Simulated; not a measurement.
# Frequency calculation, with input and output: BH2Cl

- system: BH2Cl, SMILES BCl
- method: MP2/6-31G*, RHF

The geometry was optimised with MP2/6-31G*. Figures and captions count atoms from 1; the log counts them from 0 in places.

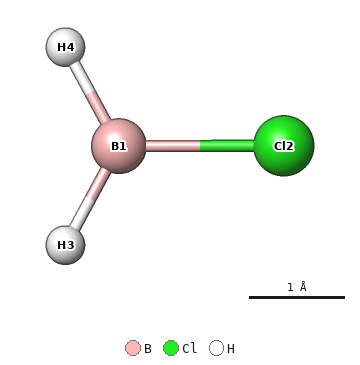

The input geometry (ball-and-stick view, seen on its broad side; atoms are numbered from 1 in the order of the input). Bond lengths as drawn: B–Cl 1.74 Å and B–H 1.19 Å.

## Input file
```yaml
crystal:
  periodic: [false, false, false]
  atoms:
    - {symbol: B, position_ang: [-0.116491, 0.021608, -0.075154]}
    - {symbol: Cl, position_ang: [1.367760, -0.396074, 0.722665]}
    - {symbol: H, position_ang: [-1.105996, -0.556693, 0.237693]}
    - {symbol: H, position_ang: [-0.089773, 0.870859, -0.905505]}
basis:
  gaussian:
    orbitals: "6-31G*"
magnetization:
  spin_polarized: false
  initial_magnetization: 0
correlation:
  method: mp2
phonons:
  temperatures: {t_min: 298.15, t_max: 298.15, t_step: 1}
```

Machine: 1 thread of Intel Xeon (Granite Rapids), 16 GiB of memory available, shared host.

Launched with:
```bash
dft run molecule.yaml --threads 1 --pin off --max-ram 3480MiB --events-out events.jsonl --progress --plain --runs-dir runs
```

## Output
```
Functional definition: HF
  name "HF"
  exchange = exact_x
  correlation = 0
these checks for a lower state are left out or cut short: cluster_reference
419 factors; integrals over basis functions are off by at most 4.9e-4 eV
mean field evaluation 1: about -13206.4145 eV, gradient 1.3e1 eV
mean field evaluation 2: about -13206.4149 eV, gradient 1.3e1 eV
mean field evaluation 4: about -13207.0670 eV, gradient 1.4e0 eV
mean field evaluation 8: about -13207.0759 eV, gradient 6.2e-3 eV
mean field -13207.07588733 eV, -485.3510867820 hartree, gradient 8.6e-6 eV, S^2 0.000000; 0 other end points of the search recorded, 0 dependent functions left out
6 core orbitals not correlated: weight in the atoms' cores, before any rotation towards them, 1.000 or more for the frozen orbitals, at most 0.000 for the correlated occupied ones
reference -13207.07588733 eV, -485.3510867820 hartree; 6, 6 occupied and 26, 26 virtual orbitals, 419 factors
second order -5.56472720 eV of doubles, -0.00000000 eV of singles
the calculation of the forces begins
these checks for a lower state are left out or cut short: starts, cluster_reference, orbital_swaps, neighbouring_geometries, increment
419 factors; integrals over basis functions are off by at most 4.9e-4 eV
mean field evaluation 16: about -13207.0756 eV, gradient 2.8e-5 eV
mean field -13207.07555685 eV, -485.3510746371 hartree, gradient 8.0e-7 eV, S^2 0.000000; 0 other end points of the search recorded, 0 dependent functions left out
[... from here on the field's lines of each further geometry are left out, up to the last ...]
6 core orbitals not correlated: weight in the atoms' cores, before any rotation towards them, 1.000 or more for the frozen orbitals, at most 0.000 for the correlated occupied ones
reference -13207.07571267 eV, -485.3510803631 hartree; 6, 6 occupied and 26, 26 virtual orbitals, 419 factors
second order -5.56488804 eV of doubles, -0.00000000 eV of singles
the calculation of the forces begins
these checks for a lower state are left out or cut short: starts, cluster_reference, orbital_swaps, neighbouring_geometries, increment
419 factors; integrals over basis functions are off by at most 4.9e-4 eV
mean field -13207.07603275 eV, -485.3510921258 hartree, gradient 1.8e-6 eV, S^2 0.000000; 0 other end points of the search recorded, 0 dependent functions left out
6 core orbitals not correlated: weight in the atoms' cores, before any rotation towards them, 1.000 or more for the frozen orbitals, at most 0.000 for the correlated occupied ones
reference -13207.07603275 eV, -485.3510921258 hartree; 6, 6 occupied and 26, 26 virtual orbitals, 419 factors
second order -5.56456803 eV of doubles, -0.00000000 eV of singles
the calculation of the forces begins
mean field evaluation 128: about -13207.0760 eV, gradient 2.2e-2 eV
Total energy: -13212.64061454 eV, -485.5555867348 hartree
Atom 0 at    -0.116491     0.021608    -0.075154 Å, force     0.000086     0.000028     0.000111 eV/Å
Atom 1 at     1.367760    -0.396074     0.722665 Å, force    -0.000002    -0.000012    -0.000017 eV/Å
Atom 2 at    -1.105996    -0.556693     0.237693 Å, force    -0.000081    -0.000062    -0.000003 eV/Å
Atom 3 at    -0.089773     0.870859    -0.905505 Å, force    -0.000003     0.000047    -0.000090 eV/Å
Dipole moment:    -0.137563     0.038710    -0.073945 e Å
Vibrations: 869.65 919.42 1045.86 1291.78 2709.97 2828.83 cm⁻¹, zero-point energy 0.599185 eV
Checks for a lower state left out: cluster_reference
```

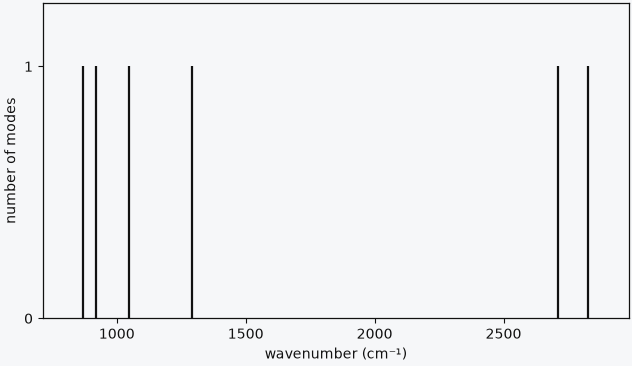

Harmonic vibrational wavenumbers from the force constants; neighbouring modes closer than 9 cm⁻¹ are counted in one stick. 6 modes from 870 to 2829 cm⁻¹, none imaginary.

## Summary

```tsv
quantity	value
outcome	converged
total energy	−485.555587 hartree
SCF energy	−485.351087 hartree
MP2 energy	−485.555587 hartree
correlation energy	−0.204500 hartree
basis functions	38
largest force	0.000 eV/Å
SCF solution under orbital rotations	stable
zero-point energy	0.022020 hartree
wavenumbers, lowest and highest	870 and 2829 cm⁻¹
wall time	3.3 s
peak memory	0.1 GiB
```
